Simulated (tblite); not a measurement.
## Run report: C3H4O (charge +1), geometry relaxation (part 1 of 2)

System: C3H4O, charge +1, multiplicity 2.
Method: GFN2-xTB geometry optimisation, gas phase (tblite 0.8.0).

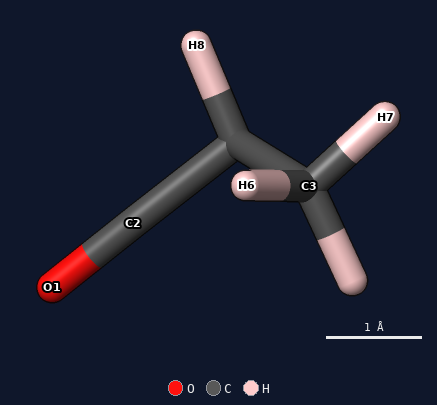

*The structure as given in the input (stick view, seen at a tilt; atoms are numbered from 1 in the order of the input).*

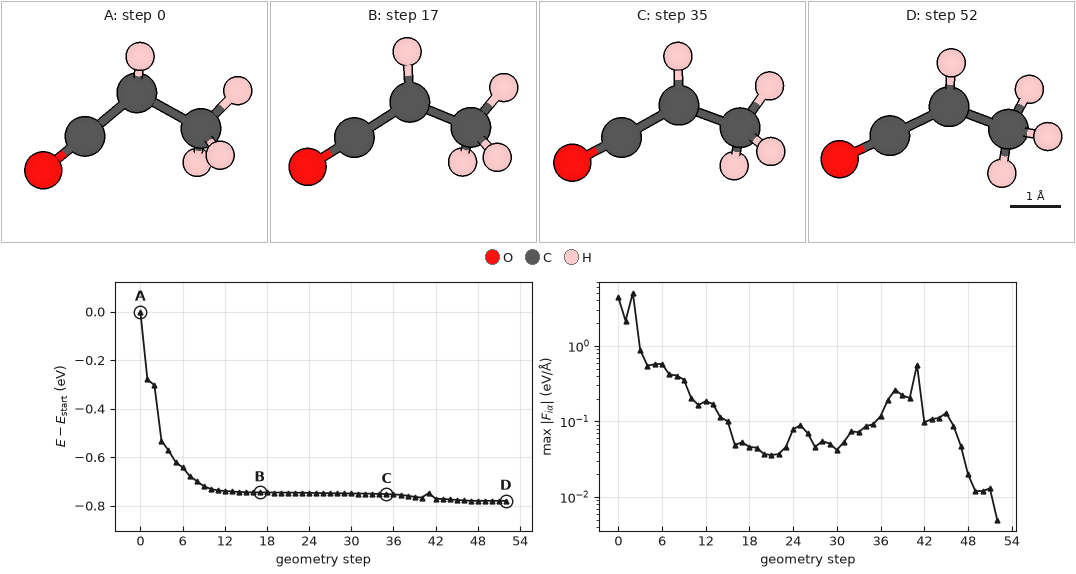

*Frames of the relaxation (ball-and-stick view, seen at a tilt) above the curves, on which the letters mark them (steps are counted from 0).*

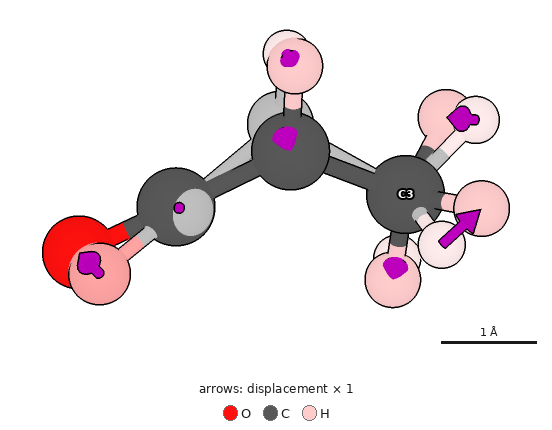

*Start (faint) and end (solid) with the displacements as pink arrows, at true length (ball-and-stick view, seen at a tilt). The two geometries are laid on each other by the best rigid fit.*

H6 moves most after the best rigid fit: 0.58 Å. Largest moves by element: H 0.58 Å, O 0.50 Å, C 0.49 Å. Among the contacts that change: C2–C4 1.425 → 1.345 Å, C3–C4 1.528 → 1.452 Å, C3–H6 1.120 → 1.103 Å, C3–H5 1.096 → 1.087 Å. Among the angles that change: C2–C4–C3 113.1° → 125.5°, C2–C4–H8 105.7° → 115.5°, H6–C3–H7 106.4° → 101.1°. Over 52 geometry steps the energy falls by 0.780 eV. Largest force component: 4.4 eV/Å at the start, 0.005 eV/Å at the end. (Atoms are counted from 1 in the order of the input.)

The input and output of the run follow.

Input file:
```
{"job": {"kind": "relax", "xc": "GFN2-xTB", "basis": "xTB"}, "charge": 1, "multiplicity": 2}
O      1.998200    -0.288400    -0.880000
C      1.274000     0.131100    -0.124000
C     -1.060900     0.167800     0.663300
C      0.376900     0.646100     0.856500
H     -1.174300    -0.919600     0.742200
H     -1.479000     0.523200    -0.313200
H     -1.670700     0.636900     1.453000
H      0.509200     1.742500     0.835800
```

The first line tells a small driver script what to run in tblite; the rest is the geometry in Å.

Launched with:
```bash
OMP_NUM_THREADS=1 python <driver script> task.json out
```

Output:
```
step      E/eV     max force
  0    -325.05273    4.454
  1    -325.33149    2.530
  2    -325.35583    7.478
  3    -325.58461    1.250
  4    -325.62445    0.606
  5    -325.67168    0.678
  6    -325.69425    0.655
  7    -325.72913    0.438
  8    -325.75040    0.407
  9    -325.77148    0.384
 10    -325.78326    0.251
 11    -325.78920    0.197
 12    -325.79138    0.193
 13    -325.79368    0.198
 14    -325.79572    0.157
 15    -325.79689    0.105
 16    -325.79736    0.050
 17    -325.79757    0.056
 18    -325.79777    0.056
 19    -325.79802    0.057
 20    -325.79828    0.049
 21    -325.79849    0.044
 22    -325.79870    0.050
 23    -325.79899    0.057
 24    -325.79945    0.079
 25    -325.80002    0.090
 26    -325.80053    0.074
 27    -325.80088    0.051
 28    -325.80118    0.059
 29    -325.80151    0.059
 30    -325.80183    0.054
 31    -325.80214    0.067
 32    -325.80250    0.084
 33    -325.80302    0.074
 34    -325.80377    0.096
 35    -325.80469    0.113
 36    -325.80590    0.136
 37    -325.80764    0.197
 38    -325.81128    0.283
 39    -325.81579    0.343
 40    -325.81927    0.240
 41    -325.80018    0.851
 42    -325.82352    0.116
 43    -325.82458    0.144
 44    -325.82646    0.134
 45    -325.82838    0.163
 46    -325.83043    0.109
 47    -325.83205    0.060
 48    -325.83220    0.022
 49    -325.83223    0.016
 50    -325.83225    0.017
 51    -325.83226    0.017
 52    -325.83227    0.007
```

Trajectory as extended XYZ (Å, eV, eV/Å), 53 frames, from step=0 to step=52:
```
8
Properties=species:S:1:pos:R:3:forces:R:3 step=0 energy=-325.05273
O     1.9982   -0.2884   -0.8800   -0.3250   0.1930   0.4450
C     1.2740    0.1311   -0.1240   -0.9610   0.3360   1.9240
C    -1.0609    0.1678    0.6633    0.9720   0.4690   1.1340
C     0.3769    0.6461    0.8565   -0.2380  -0.5360  -4.4150
H    -1.1743   -0.9196    0.7422    0.1630   0.1960  -0.2730
H    -1.4790    0.5232   -0.3132    0.2940  -0.2220   0.5150
H    -1.6707    0.6369    1.4530    0.0620  -0.0410  -0.2840
H     0.5092    1.7425    0.8358    0.0340  -0.3940   0.9550
8
Properties=species:S:1:pos:R:3:forces:R:3 step=1 energy=-325.33149
O     1.9935   -0.2856   -0.8736   -1.3720   0.8250   1.7290
C     1.2603    0.1359   -0.0965    1.5650  -1.1450  -1.1550
C    -1.0470    0.1745    0.6795    0.4260   0.0210   0.3910
C     0.3735    0.6384    0.7935   -1.1780   0.6110  -2.1540
H    -1.1720   -0.9168    0.7382    0.2040   0.2580  -0.2120
H    -1.4748    0.5200   -0.3059    0.2580  -0.2400   0.6010
H    -1.6698    0.6363    1.4489    0.0450   0.1380  -0.0150
H     0.5097    1.7369    0.8495    0.0510  -0.4680   0.8150
8
Properties=species:S:1:pos:R:3:forces:R:3 step=2 energy=-325.35583
O     1.9595   -0.2652   -0.8301    5.0510  -2.7530  -4.7780
C     1.2768    0.1177   -0.0882   -3.4230   1.6310   3.5390
C    -1.0218    0.1828    0.7066   -0.8910  -0.6230  -0.7130
C     0.3449    0.6421    0.6745   -1.1720   2.0030   0.7290
H    -1.1650   -0.9082    0.7292    0.2510   0.2080  -0.0550
H    -1.4645    0.5113   -0.2847    0.0450  -0.2270   0.5520
H    -1.6679    0.6385    1.4438    0.0830   0.3210   0.3380
H     0.5113    1.7205    0.8825    0.0550  -0.5590   0.3890
8
Properties=species:S:1:pos:R:3:forces:R:3 step=3 energy=-325.58461
O     1.9870   -0.2797   -0.8536    0.3230  -0.1660   0.2430
C     1.2676    0.1197   -0.0792    0.6980  -0.5320  -0.8900
C    -1.0291    0.1766    0.6997   -0.7860  -0.1350  -0.1970
C     0.3290    0.6631    0.6821   -0.5170   0.7830  -0.1010
H    -1.1624   -0.9056    0.7284    0.2300  -0.0600  -0.0670
H    -1.4635    0.5089   -0.2785   -0.1010  -0.1620   0.2830
H    -1.6672    0.6419    1.4473    0.0840   0.1900   0.1910
H     0.5119    1.7147    0.8873    0.0690   0.0820   0.5380
8
Properties=species:S:1:pos:R:3:forces:R:3 step=4 energy=-325.62445
O     1.9970   -0.2849   -0.8541    0.2310  -0.1480   0.3260
C     1.2722    0.1139   -0.0840    0.2010  -0.1640  -0.5480
C    -1.0396    0.1748    0.6988   -0.3530   0.0210  -0.0910
C     0.3183    0.6767    0.6695   -0.0850   0.1240  -0.4400
H    -1.1580   -0.9056    0.7266    0.1840  -0.1420  -0.0430
H    -1.4641    0.5054   -0.2719   -0.2610  -0.1030   0.0520
H    -1.6656    0.6452    1.4499    0.0080   0.1690   0.2290
H     0.5131    1.7140    0.8988    0.0750   0.2440   0.5160
8
Properties=species:S:1:pos:R:3:forces:R:3 step=5 energy=-325.67168
O     2.0188   -0.2969   -0.8481    0.0810  -0.1100   0.4550
C     1.2766    0.1046   -0.0937   -0.1360   0.1870  -0.4450
C    -1.0562    0.1742    0.6990    0.1960   0.1500   0.0860
C     0.2978    0.6978    0.6223    0.3250  -0.1580  -0.2360
H    -1.1466   -0.9076    0.7216    0.1010  -0.1590   0.0140
H    -1.4705    0.4970   -0.2589   -0.5730   0.0000  -0.3630
H    -1.6635    0.6545    1.4591   -0.0090   0.0790   0.2090
H     0.5170    1.7160    0.9323    0.0160   0.0120   0.2800
8
Properties=species:S:1:pos:R:3:forces:R:3 step=6 energy=-325.69425
O     2.0330   -0.3058   -0.8401    0.0680  -0.1210   0.3970
C     1.2760    0.1035   -0.1056   -0.2550   0.3320  -0.3110
C    -1.0622    0.1757    0.6999    0.3350   0.1930  -0.0040
C     0.2926    0.7079    0.5995    0.3110  -0.2110  -0.0750
H    -1.1394   -0.9110    0.7197    0.0720  -0.0240   0.0350
H    -1.4832    0.4929   -0.2588   -0.5790  -0.0280  -0.3060
H    -1.6623    0.6602    1.4669    0.0500  -0.0020   0.1280
H     0.5189    1.7161    0.9522   -0.0020  -0.1400   0.1370
8
Properties=species:S:1:pos:R:3:forces:R:3 step=7 energy=-325.72913
O     2.0596   -0.3243   -0.8200   -0.1030  -0.0330   0.3630
C     1.2704    0.1094   -0.1340   -0.1140   0.3390  -0.1980
C    -1.0671    0.1821    0.6982    0.2990   0.1990  -0.1980
C     0.2903    0.7217    0.5680    0.0910  -0.1670   0.1710
H    -1.1262   -0.9160    0.7176    0.0360   0.2850   0.0420
H    -1.5173    0.4853   -0.2645   -0.4200  -0.1240   0.0000
H    -1.6583    0.6689    1.4821    0.2150  -0.1530  -0.0910
H     0.5220    1.7124    0.9860   -0.0040  -0.3460  -0.0900
8
Properties=species:S:1:pos:R:3:forces:R:3 step=8 energy=-325.75040
O     2.0732   -0.3356   -0.8034   -0.2040   0.0480   0.3030
C     1.2647    0.1197   -0.1541    0.0980   0.1910  -0.1290
C    -1.0657    0.1890    0.6928    0.1120   0.1340  -0.2460
C     0.2930    0.7254    0.5592   -0.1130  -0.0870   0.1850
H    -1.1185   -0.9143    0.7177    0.0280   0.4060   0.0160
H    -1.5447    0.4793   -0.2692   -0.2450  -0.1700   0.2020
H    -1.6523    0.6708    1.4891    0.2930  -0.1920  -0.2010
H     0.5235    1.7053    1.0015    0.0310  -0.3300  -0.1300
8
Properties=species:S:1:pos:R:3:forces:R:3 step=9 energy=-325.77148
O     2.0836   -0.3465   -0.7826   -0.2100   0.1090   0.1650
C     1.2590    0.1351   -0.1744    0.2660  -0.0210  -0.0190
C    -1.0619    0.1986    0.6830   -0.1500   0.0230  -0.2110
C     0.2951    0.7255    0.5549   -0.2280   0.0370   0.0910
H    -1.1107   -0.9047    0.7183    0.0240   0.3580  -0.0300
H    -1.5772    0.4704   -0.2710   -0.0690  -0.1700   0.3000
H    -1.6404    0.6686    1.4919    0.2880  -0.1410  -0.2120
H     0.5259    1.6925    1.0136    0.0800  -0.1950  -0.0840
8
Properties=species:S:1:pos:R:3:forces:R:3 step=10 energy=-325.78326
O     2.0877   -0.3519   -0.7685   -0.0880   0.0870   0.0200
C     1.2575    0.1451   -0.1836    0.2030  -0.0970   0.0930
C    -1.0614    0.2050    0.6745   -0.2050  -0.0240  -0.1430
C     0.2927    0.7258    0.5498   -0.1700   0.1080   0.0230
H    -1.1054   -0.8932    0.7177    0.0150   0.1640  -0.0560
H    -1.5982    0.4621   -0.2670   -0.0430  -0.1210   0.2050
H    -1.6285    0.6652    1.4901    0.1910  -0.0390  -0.1060
H     0.5289    1.6814    1.0206    0.0970  -0.0780  -0.0360
8
Properties=species:S:1:pos:R:3:forces:R:3 step=11 energy=-325.78920
O     2.0909   -0.3548   -0.7593    0.0140   0.0560  -0.0620
C     1.2585    0.1499   -0.1866    0.0660  -0.0860   0.1650
C    -1.0641    0.2089    0.6676   -0.0940  -0.0190  -0.0580
C     0.2875    0.7289    0.5414   -0.0460   0.1020  -0.0010
H    -1.1011   -0.8839    0.7159    0.0040  -0.0280  -0.0600
H    -1.6131    0.4543   -0.2609   -0.1070  -0.0560   0.0310
H    -1.6180    0.6633    1.4883    0.0780   0.0470   0.0110
H     0.5327    1.6729    1.0270    0.0860  -0.0160  -0.0260
8
Properties=species:S:1:pos:R:3:forces:R:3 step=12 energy=-325.79138
O     2.0928   -0.3552   -0.7558    0.0550   0.0340  -0.0810
C     1.2600    0.1502   -0.1853   -0.0280  -0.0420   0.1860
C    -1.0664    0.2104    0.6641   -0.0060  -0.0070  -0.0100
C     0.2842    0.7324    0.5357    0.0230   0.0380  -0.0100
H    -1.0989   -0.8810    0.7140    0.0010  -0.0850  -0.0550
H    -1.6215    0.4499   -0.2578   -0.1450  -0.0230  -0.0510
H    -1.6125    0.6638    1.4882    0.0280   0.0690   0.0480
H     0.5358    1.6691    1.0304    0.0720   0.0150  -0.0260
8
Properties=species:S:1:pos:R:3:forces:R:3 step=13 energy=-325.79368
O     2.0949   -0.3544   -0.7530    0.0820   0.0140  -0.0790
C     1.2620    0.1489   -0.1813   -0.1010   0.0070   0.1700
C    -1.0690    0.2117    0.6604    0.0590   0.0070   0.0230
C     0.2809    0.7367    0.5297    0.0710  -0.0510  -0.0110
H    -1.0966   -0.8796    0.7108    0.0000  -0.0950  -0.0460
H    -1.6331    0.4450   -0.2555   -0.1500   0.0040  -0.0860
H    -1.6063    0.6658    1.4891   -0.0110   0.0680   0.0550
H     0.5405    1.6655    1.0334    0.0510   0.0470  -0.0260
8
Properties=species:S:1:pos:R:3:forces:R:3 step=14 energy=-325.79572
O     2.0965   -0.3518   -0.7517    0.0880  -0.0010  -0.0560
C     1.2641    0.1464   -0.1747   -0.1130   0.0310   0.1040
C    -1.0708    0.2126    0.6571    0.0700   0.0130   0.0340
C     0.2790    0.7396    0.5262    0.0690  -0.1140  -0.0040
H    -1.0949   -0.8800    0.7069    0.0020  -0.0570  -0.0360
H    -1.6458    0.4407   -0.2548   -0.1080   0.0180  -0.0540
H    -1.6007    0.6687    1.4904   -0.0300   0.0440   0.0310
H     0.5459    1.6635    1.0341    0.0240   0.0670  -0.0200
8
Properties=species:S:1:pos:R:3:forces:R:3 step=15 energy=-325.79689
O     2.0969   -0.3487   -0.7525    0.0620   0.0030  -0.0150
C     1.2653    0.1439   -0.1689   -0.0520   0.0110   0.0190
C    -1.0713    0.2127    0.6557    0.0350   0.0070   0.0270
C     0.2793    0.7389    0.5273    0.0290  -0.1010   0.0070
H    -1.0947   -0.8816    0.7039    0.0020  -0.0050  -0.0270
H    -1.6533    0.4391   -0.2553   -0.0490   0.0180   0.0070
H    -1.5983    0.6710    1.4911   -0.0290   0.0160   0.0000
H     0.5496    1.6643    1.0321    0.0020   0.0520  -0.0180
8
Properties=species:S:1:pos:R:3:forces:R:3 step=16 energy=-325.79736
O     2.0968   -0.3465   -0.7542    0.0380   0.0100   0.0110
C     1.2656    0.1423   -0.1661    0.0040  -0.0150  -0.0260
C    -1.0710    0.2122    0.6560    0.0010   0.0000   0.0170
C     0.2806    0.7363    0.5307   -0.0010  -0.0490   0.0080
H    -1.0954   -0.8829    0.7026    0.0000   0.0200  -0.0220
H    -1.6550    0.4397   -0.2557   -0.0130   0.0140   0.0450
H    -1.5988    0.6720    1.4911   -0.0200   0.0010  -0.0130
H     0.5506    1.6664    1.0291   -0.0090   0.0190  -0.0190
8
Properties=species:S:1:pos:R:3:forces:R:3 step=17 energy=-325.79757
O     2.0973   -0.3454   -0.7550    0.0200   0.0180   0.0240
C     1.2657    0.1414   -0.1656    0.0320  -0.0280  -0.0360
C    -1.0708    0.2119    0.6566   -0.0130  -0.0020   0.0100
C     0.2814    0.7341    0.5330   -0.0080  -0.0080   0.0020
H    -1.0959   -0.8832    0.7019   -0.0040   0.0200  -0.0170
H    -1.6552    0.4405   -0.2552    0.0000   0.0130   0.0530
H    -1.5997    0.6723    1.4907   -0.0150  -0.0040  -0.0110
H     0.5505    1.6679    1.0272   -0.0130  -0.0090  -0.0240
8
Properties=species:S:1:pos:R:3:forces:R:3 step=18 energy=-325.79777
O     2.0987   -0.3445   -0.7551    0.0110   0.0200   0.0270
C     1.2659    0.1405   -0.1658    0.0390  -0.0280  -0.0280
C    -1.0707    0.2118    0.6572   -0.0150  -0.0020   0.0040
C     0.2821    0.7321    0.5346   -0.0090   0.0220  -0.0100
H    -1.0962   -0.8830    0.7008   -0.0080   0.0080  -0.0110
H    -1.6560    0.4414   -0.2538    0.0050   0.0150   0.0460
H    -1.6007    0.6725    1.4904   -0.0100  -0.0050  -0.0010
H     0.5503    1.6687    1.0254   -0.0140  -0.0300  -0.0280
8
Properties=species:S:1:pos:R:3:forces:R:3 step=19 energy=-325.79802
O     2.1018   -0.3433   -0.7544    0.0000   0.0200   0.0290
C     1.2665    0.1392   -0.1663    0.0380  -0.0190  -0.0130
C    -1.0709    0.2119    0.6579   -0.0110  -0.0020   0.0000
C     0.2824    0.7302    0.5348   -0.0040   0.0390  -0.0220
H    -1.0964   -0.8823    0.6990   -0.0130  -0.0100  -0.0010
H    -1.6585    0.4423   -0.2508    0.0050   0.0220   0.0240
H    -1.6016    0.6730    1.4901   -0.0030  -0.0060   0.0150
H     0.5501    1.6688    1.0233   -0.0120  -0.0450  -0.0320
8
Properties=species:S:1:pos:R:3:forces:R:3 step=20 energy=-325.79828
O     2.1058   -0.3419   -0.7527    0.0020   0.0120   0.0220
C     1.2675    0.1376   -0.1667    0.0200   0.0020   0.0060
C    -1.0713    0.2122    0.6585   -0.0050  -0.0040  -0.0030
C     0.2823    0.7289    0.5333   -0.0030   0.0310  -0.0290
H    -1.0965   -0.8817    0.6966   -0.0180  -0.0250   0.0100
H    -1.6622    0.4432   -0.2468    0.0010   0.0310  -0.0050
H    -1.6022    0.6735    1.4903    0.0080  -0.0080   0.0300
H     0.5500    1.6676    1.0210   -0.0060  -0.0370  -0.0310
8
Properties=species:S:1:pos:R:3:forces:R:3 step=21 energy=-325.79849
O     2.1099   -0.3407   -0.7505    0.0040   0.0050   0.0180
C     1.2686    0.1364   -0.1669    0.0050   0.0170   0.0140
C    -1.0717    0.2125    0.6589   -0.0040  -0.0080  -0.0050
C     0.2817    0.7286    0.5304   -0.0040   0.0060  -0.0260
H    -1.0967   -0.8813    0.6946   -0.0210  -0.0280   0.0170
H    -1.6662    0.4444   -0.2431   -0.0020   0.0360  -0.0260
H    -1.6022    0.6739    1.4912    0.0200  -0.0140   0.0350
H     0.5500    1.6658    1.0192    0.0000  -0.0150  -0.0280
8
Properties=species:S:1:pos:R:3:forces:R:3 step=22 energy=-325.79870
O     2.1135   -0.3394   -0.7483    0.0140  -0.0040   0.0110
C     1.2698    0.1356   -0.1667   -0.0110   0.0270   0.0160
C    -1.0722    0.2125    0.6592   -0.0060  -0.0120  -0.0070
C     0.2809    0.7284    0.5273   -0.0100  -0.0220  -0.0170
H    -1.0973   -0.8815    0.6931   -0.0220  -0.0200   0.0190
H    -1.6695    0.4462   -0.2403   -0.0030   0.0370  -0.0340
H    -1.6018    0.6740    1.4925    0.0320  -0.0200   0.0310
H     0.5500    1.6639    1.0169    0.0060   0.0150  -0.0190
8
Properties=species:S:1:pos:R:3:forces:R:3 step=23 energy=-325.79899
O     2.1184   -0.3377   -0.7452    0.0170  -0.0070   0.0090
C     1.2714    0.1348   -0.1663   -0.0190   0.0240   0.0080
C    -1.0731    0.2122    0.6595   -0.0110  -0.0150  -0.0090
C     0.2797    0.7276    0.5233   -0.0160  -0.0460  -0.0020
H    -1.0987   -0.8823    0.6917   -0.0240  -0.0050   0.0170
H    -1.6734    0.4496   -0.2373   -0.0010   0.0310  -0.0320
H    -1.6008    0.6735    1.4949    0.0460  -0.0280   0.0200
H     0.5499    1.6618    1.0130    0.0080   0.0460  -0.0100
```

The GFN2-xTB geometry optimisation behind this (8 atoms in its input) needed 0.12 s of wall time on one thread of Intel Xeon Platinum 8488C. The host was shared with other jobs, which can slow a run.
